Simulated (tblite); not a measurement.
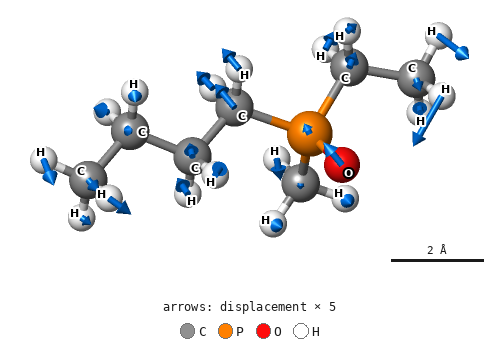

A relaxation of C₇H₁₇OP. The starting structure is drawn; blue arrows show the displacements, 5 times their true length. The two geometries are superimposed by the best rigid fit.

A ball-and-stick model, seen at a tilt.

Theory: GFN2-xTB geometry optimisation, gas phase in tblite. 

Which element moves most?

Hydrogen: up to 0.25 Å, against 0.15 Å for carbon.

Describe the change and its energy.

Over 65 geometry steps the energy falls by 0.226 eV. The largest move after the best rigid fit is that of an H atom, 0.25 Å. Largest moves by element: H 0.25 Å, C 0.15 Å, O 0.13 Å, P 0.05 Å. Near-neighbour distances that change, for instance: C–P 1.786 → 1.847 Å, O–P 1.513 → 1.469 Å, C–C 1.508 → 1.527 Å, C–H 1.106 → 1.092 Å. Among the angles between lasting bonds that change: C–C–P 114.8° → 109.6°, P–C–C 114.0° → 110.0°, C–C–H 108.8° → 111.6°. The run took 0.64 s on 1 thread of Arm Neoverse V1, on a shared host.
